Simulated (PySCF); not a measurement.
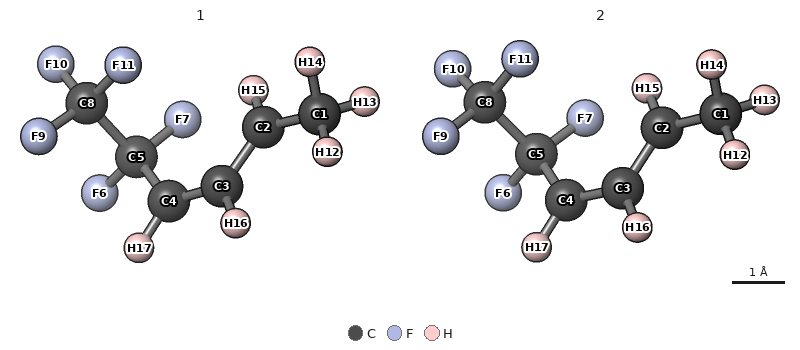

Two geometries of C$_{6}$H$_{6}$F$_{5}$ (charge +1), drawn at one scale. One is the start of a relaxation, the other its converged end. The picture is a ball-and-stick view, seen at a tilt.

Level of theory: PBE0-D3(BJ)/def2-SVP geometry optimisation, gas phase (PySCF). 

Question: Which of the two is the end point?

Answer: Structure 2 is the relaxed one. The start comes from GFN2-xTB. Its atoms were then displaced at random by about 0.01 Å. The largest moves after the best rigid fit, 0.18 Å, are those of F11, H12 and H15. By element the largest moves are H 0.18 Å, F 0.18 Å, C 0.07 Å. Among the contacts that change: C3–C4 1.309 → 1.368 Å, C5–C8 1.600 → 1.560 Å, C8–F9 1.349 → 1.323 Å, C1–H12 1.072 → 1.096 Å. Among the angles between lasting bonds that change: H12–C1–H13 115.5° → 111.4°, C4–C5–F6 112.8° → 108.7°, C2–C3–C4 127.2° → 123.4°. After 12 geometry steps the energy has fallen by 5.69 kcal/mol.

Timing: the PBE0-D3(BJ)/def2-SVP geometry optimisation behind this (17 atoms in its input) took 1.9 min of wall time on 2 threads of Intel Xeon Platinum 8488C, with a peak memory of 1 GiB. The host was shared with other jobs.
